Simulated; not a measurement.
# GeF: phonon dispersion

A single layer of GeF with a hexagonal cell, 4.1 Å from its lowest to its highest nuclei, with a = 4.288 Å in the plane. The plot shows phonons computed with PBE by density-functional perturbation theory on 3 × 3 × 1 wavevectors (a plane-wave cutoff of 420 eV and 12 × 12 × 1 k-points). Acoustic and optical branches have colours of their own.

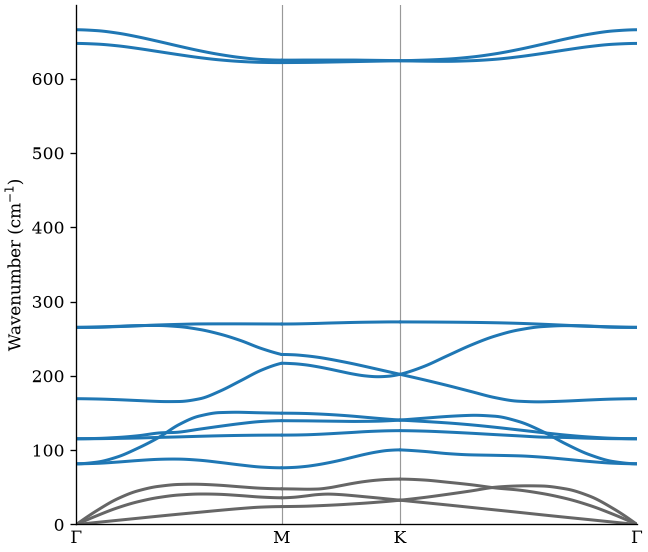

**What is the widest gap in the spectrum on these lines?** It runs from 273 to 622 cm⁻¹, with ten branches below it.

**How many atoms does the primitive cell hold, judging by the number of branches?** Four: there are 12 branches, three for each atom.

**What is the highest frequency on the path, in cm⁻¹ and in meV?** 666 cm⁻¹, which is 82.5 meV.

Cost of the run (DFPT phonons, PBE, GeF, 4 atoms, k-mesh 12×12×1, cutoff 420 eV, q-mesh 3×3×1): 11 min of wall time on 4 threads of Arm Neoverse V1, shared host.
